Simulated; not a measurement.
**NaFe2O4: what a guessed cell relaxes into**

Where does this trial cell of NaFe2O4 go when cell and atoms are let free?

Method: DFT PBE, scalar-relativistic, plane waves, PAW.

## (1) The starting structure

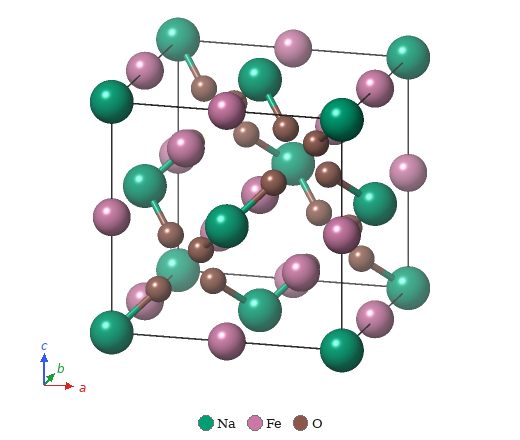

The starting structure, seen slightly off an axis (sodium teal, iron pink, oxygen brown). Atoms on the faces are drawn again on the opposite ones. The cell drawn here is the conventional one.

Coordinates:

```cif
data_structure
_symmetry_space_group_name_H-M 'P 1'
_symmetry_Int_Tables_number 1
_cell_length_a 5.0307
_cell_length_b 5.0307
_cell_length_c 5.0307
_cell_angle_alpha 60.000
_cell_angle_beta 60.000
_cell_angle_gamma 60.000
_cell_volume 90.03
loop_
_atom_site_label
_atom_site_type_symbol
_atom_site_fract_x
_atom_site_fract_y
_atom_site_fract_z
_atom_site_occupancy
Na1 Na 0.00000 0.00000 0.00000 1
Fe1 Fe 0.50000 0.50000 0.50000 1
Fe2 Fe 0.25000 0.25000 0.25000 1
O1 O 0.84220 0.84220 0.84220 1
O2 O 0.84220 0.84220 0.47339 1
O3 O 0.84220 0.47339 0.84220 1
O4 O 0.47339 0.84220 0.84220 1
```

The cell is invented: random cell by space group and Wyckoff sites (F-43m, No. 216). Its size is a rough estimate.

## (2) A first look at the guess

input.yaml

```yaml
crystal:
  lattice:
    - [0.0, 3.55725043, 3.55725043]
    - [3.55725043, 0.0, 3.55725043]
    - [3.55725043, 3.55725043, 0.0]
  atoms:
    - { symbol: Na, position: [0.0, 0.0, 0.0] }
    - { symbol: Fe, position: [0.5, 0.5, 0.5], spin: 4.0 }
    - { symbol: Fe, position: [0.25, 0.25, 0.25], spin: 4.0 }
    - { symbol: O, position: [0.84220469, 0.84220469, 0.84220469] }
    - { symbol: O, position: [0.84220469, 0.84220469, 0.47338592] }
    - { symbol: O, position: [0.84220469, 0.47338592, 0.84220469] }
    - { symbol: O, position: [0.47338592, 0.84220469, 0.84220469] }
basis:
  ecutwfc: 420
kpoints:
  mp_grid: { grid: [4, 4, 4] }
hamiltonian:
  xc: pbe
scf:
  occupations: { method: gaussian, width: 0.1 }
  lower_state_search: "off"
output:
  forces: true
  stress: true
  eigenvalues: true
  populations: true
magnetization:
  spin_polarized: true
```

Launch:

```sh
dft run input.yaml --threads 1 --pin off --max-ram 2560MiB --backend cpu --events-out ev --progress --plain --runs-dir out
```

Log, cut to the lines that bear on the results:

```text
[...]
SCF converged after 25 iterations
Magnetization: 11.3230 μB (38.1615 up, 26.8385 down)
Absolute magnetization: 11.5564 μB (∫|ρ↑−ρ↓|, with the PAW one-centre terms)
Spin contamination: 0.1337 ħ² per cell (⟨S²⟩ above its minimum at these occupations)
Per-site moments (μB) at R_I (Å): [(0.027661988122832538, 0.8020899975529375), (3.390880383060451, 1.1989474848414203), (3.2852571510396444, 1.2564642124970875), (1.0274109426013716, 0.7653611374846003), (1.0274109426013724, 0.7653611374846003), (1.027410942601372, 0.7653611374846003), [...]
Free energy (F): -12696.883044 eV
[...]
E sigma→0 (E₀):  -12696.873287 eV
Entropy (-TS):   -0.019515 eV (-2.788 meV/atom)
[...]
  atom   5  O     -1.65649205    -1.65649205     1.65649205
  atom   6  O     -1.65649205     1.65649205    -1.65649205
  atom   7  O      1.65649205    -1.65649205    -1.65649205
[...]
--- Stress (GPa, compression-positive) ---
       12.022804       0.000000       0.000000
        0.000000      12.022804       0.000000
        0.000000       0.000000      12.022804
  P = ⅓ Tr σ = 12.0228 GPa (120.228 kbar)
--- Band table (eV; the first three rows and the last of 16) ---
[...]
--- Löwdin populations: 7 sites ---
  site symbol       q [e]    m [muB]
     0     Na      8.4219    -0.0073
     1     Fe     15.2122     3.3912
     2     Fe     15.3245     3.2653
     3      O      6.4202     1.1881
     4      O      6.4202     1.1881
     5      O      6.4202     1.1881
     6      O      6.4202     1.1881
  spilling = 0.005549 (of n_electrons = 65.000000)
```

Run time: 13 s. Hardware: 1 thread of Intel Xeon Platinum 8259CL at 2.50GHz (Skylake/Cascade Lake), shared host; peak memory 0.42 GiB.

By site:

```csv
atom,moment in the atom's sphere (μB),Löwdin electrons
Na1,0.03,8.42
Fe2,3.39,15.21
Fe3,3.29,15.32
O4,1.03,6.42
O5,1.03,6.42
O6,1.03,6.42
O7,1.03,6.42
```

The Löwdin counts miss 0.36 of the 65 electrons, which the atomic orbitals do not span, so they are no charges.

From the probe: pressure 12.0 GPa, largest force 2.87 eV/Å, gap on this mesh none (metal). A cheap, loose relaxation comes first.

(Part 1 of 4 ends here.)
